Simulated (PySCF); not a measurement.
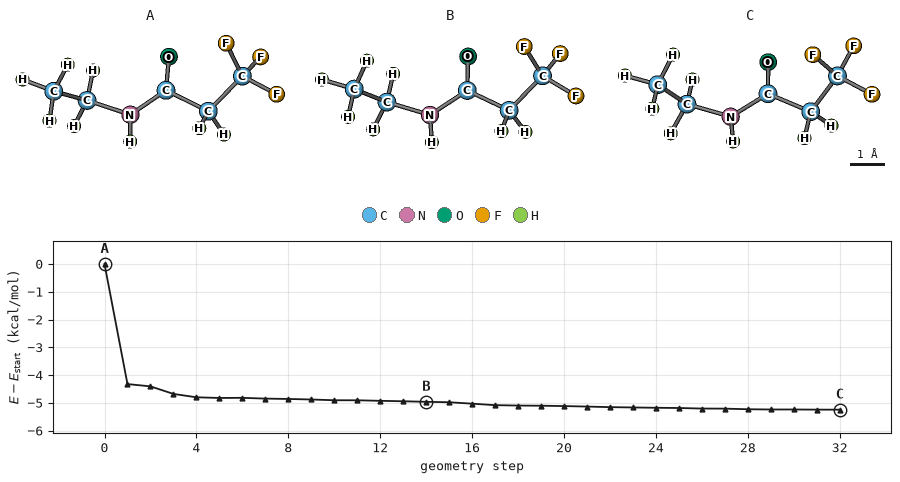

Frames of a relaxation of C$_{5}$H$_{8}$F$_{3}$NO, marked on the history of the run. The picture is a ball-and-stick view, seen at a tilt.

The start comes from GFN2-xTB. Its atoms were then displaced at random by about 0.01 Å.

The calculation used PBE0-D3(BJ)/def2-SVP geometry optimisation, gas phase (PySCF 2.14.0, density-fitted response routines). 

**Describe the path.**

The energy falls by 5.24 kcal/mol in 32 geometry steps. The atom that moves furthest after the best rigid fit is an F atom (0.60 Å). By element the largest moves are F 0.60 Å, H 0.52 Å, O 0.31 Å, C 0.23 Å, N 0.06 Å. Near-neighbour distances that change, for instance: C–N 1.306 → 1.358 Å, C–C 1.570 → 1.522 Å, C–H 1.073 → 1.100 Å, H–N 0.990 → 1.011 Å. Among the angles between lasting bonds that change: H–C–H 111.9° → 107.6°, C–N–H 122.8° → 118.8°, N–C–O 127.2° → 124.0°. Among other motions, groups turn about C–C by about 25°. From step 0 to 14: F and H atoms move most (0.16 Å), energy −4.96 kcal/mol. From step 14 to 32: an F atom moves most (0.46 Å), energy −0.28 kcal/mol.

Time and hardware: the PBE0-D3(BJ)/def2-SVP geometry optimisation behind this (18 atoms in its input) needed 24 min of wall time on one thread of Intel Xeon at 2.5 GHz, with a peak memory of 0.74 GiB. The host was shared, so the time is rough.
